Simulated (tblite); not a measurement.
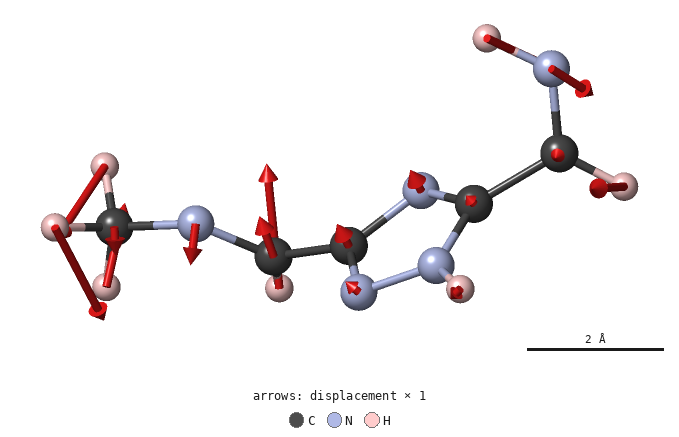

A relaxation of C$_{5}$H$_{7}$N$_{5}$. The starting structure is drawn; red arrows show the displacements, at their true length. The two geometries are superimposed by the best rigid fit.

The picture is a ball-and-stick view, seen at a tilt.

All numbers below come from GFN2-xTB geometry optimisation, gas phase in tblite 0.8.0. 

Atoms of which element are displaced furthest, and by how much?

Hydrogen: up to 2.04 Å, against 1.00 Å for nitrogen.

What happened in the run?

The largest move after the best rigid fit is that of an H atom, 2.04 Å. Largest moves by element: H 2.04 Å, N 1.00 Å, C 0.70 Å. Some distances before and after: C–N 1.381 → 1.326 Å, C–H 1.145 → 1.091 Å, C–N 1.362 → 1.318 Å, C–N 1.303 → 1.258 Å. Bond angles that change, for instance: C–C–N 116.0° → 126.3°, C–C–H 123.7° → 113.8°, C–N–H 120.8° → 113.7°. Among other motions, torsion angles change about C–C by about 70°, C–C by about 70°, C–N by about 30°. The energy falls by 107.5 kJ/mol in 168 geometry steps.
